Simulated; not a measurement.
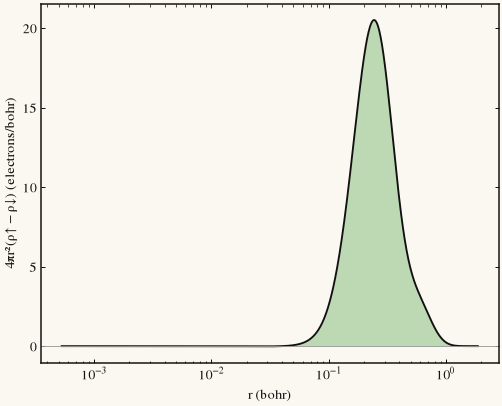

System: Am⁴³⁺ (Z = 95, 52 electrons), configuration [Kr] 4d10 4f5 5f1 (high spin). All numbers are computed, not measured: scalar-relativistic Kohn-Sham, LDA (Slater exchange, VWN5 correlation), spin-polarised, spherical densities, finite nucleus (the in-house radial solver).

The plot shows the radial spin density.

### Read the plot.

The curve integrates to 6 unpaired electrons, held by 4f (+5) and 5f (+1). Its largest value, 20.5 electrons/bohr, lies near r = 0.24 bohr. Regions of the opposite sign are negligible.

Run time: the run behind this needed 0.3 s of wall time on one thread (processor not recorded).
